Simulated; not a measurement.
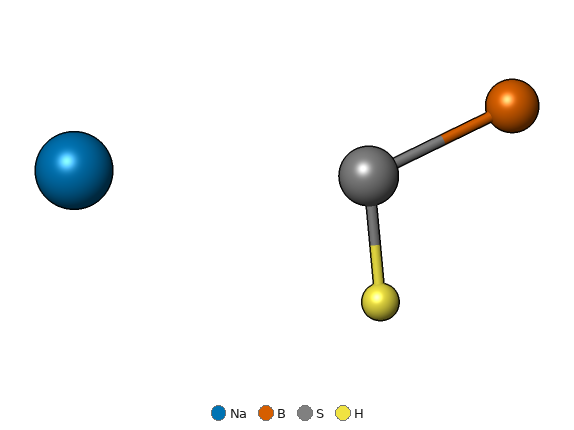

Figure made from data computed with an electronic-structure code.

The picture shows a molecular structure as a ball-and-stick model.

Charge −1, singlet.

Description:

The species is BHNaS(-). Judged by distances it falls into 2 fragments: Na, BHS. All atoms lie on one plane. Coordination: 1 S bent.

Timing: the run behind this (4 atoms in its input) took 19 s on 2 threads of Arm Neoverse V2. The host was shared with other jobs. The program was a development build.
